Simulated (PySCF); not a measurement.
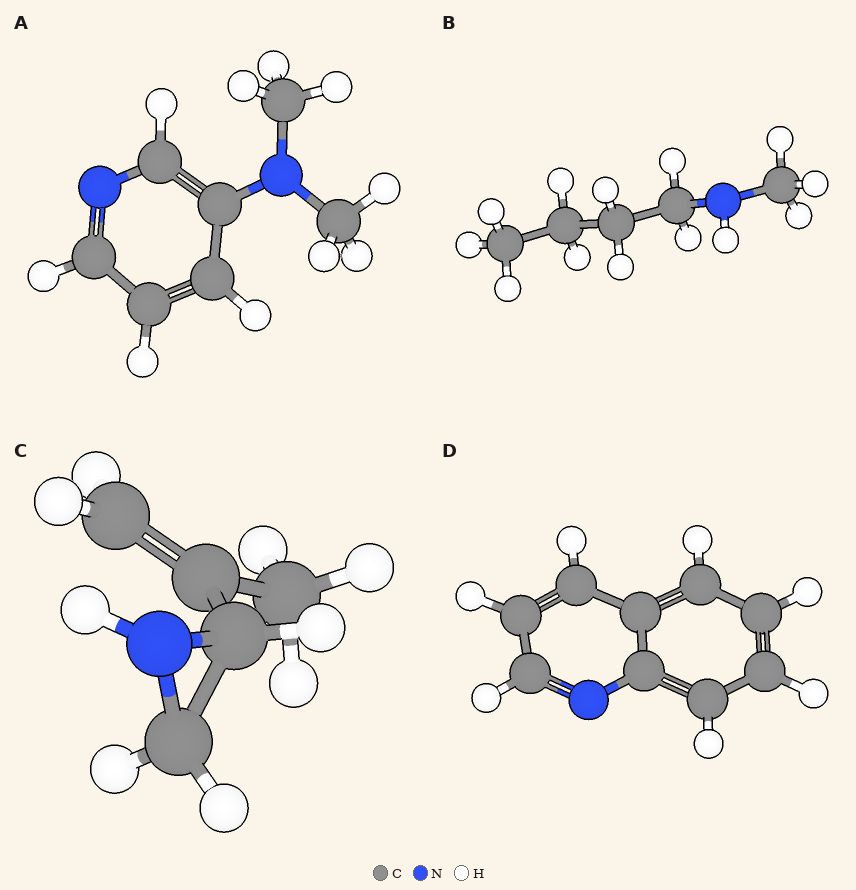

Figure drawn from computed geometries.

Question: Which panel belongs to which SMILES?
(1) C=C(C)[C@@H]1CN1
(2) CCCCNC
(3) CN(C)c1cccnc1
(4) c1ccc2ncccc2c1

Answer: A is (3), B is (2), C is (1), D is (4).

Cost: 4 timed runs behind this (inputs of 15 to 19 atoms) needed 43 s to 2.8 min of wall time each, on one thread (processor not recorded).
